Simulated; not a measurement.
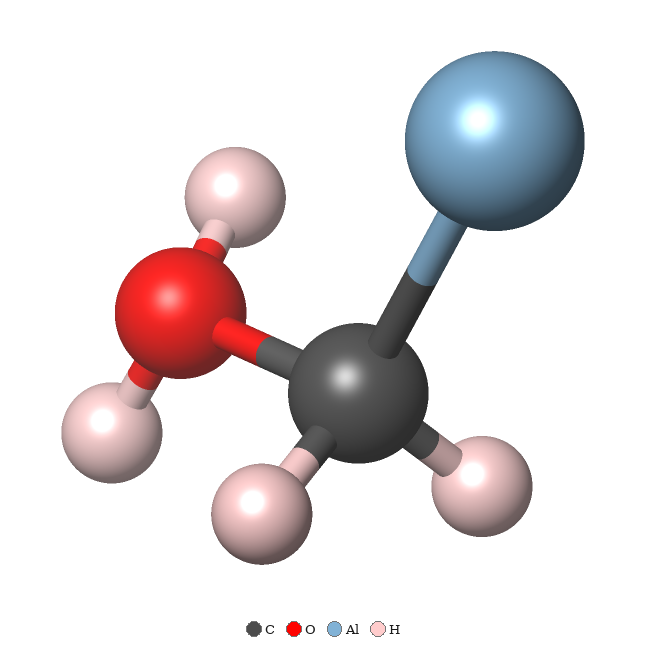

The species has charge +1 and is a spin singlet. The geometry was computed by an optimisation with PBE0-D4/def2-TZVP. No frequency run is at hand to confirm it as a minimum. Properties computed with RHF-CCSD(T), frozen core/def2-TZVPP.

**What is the T1 diagnostic?**

0.011.

The CCSD(T)/def2-TZVPP run behind this (7 atoms in its input) took 17 s on 2 threads of Arm Neoverse V1. The host was shared, and the program was a development build.
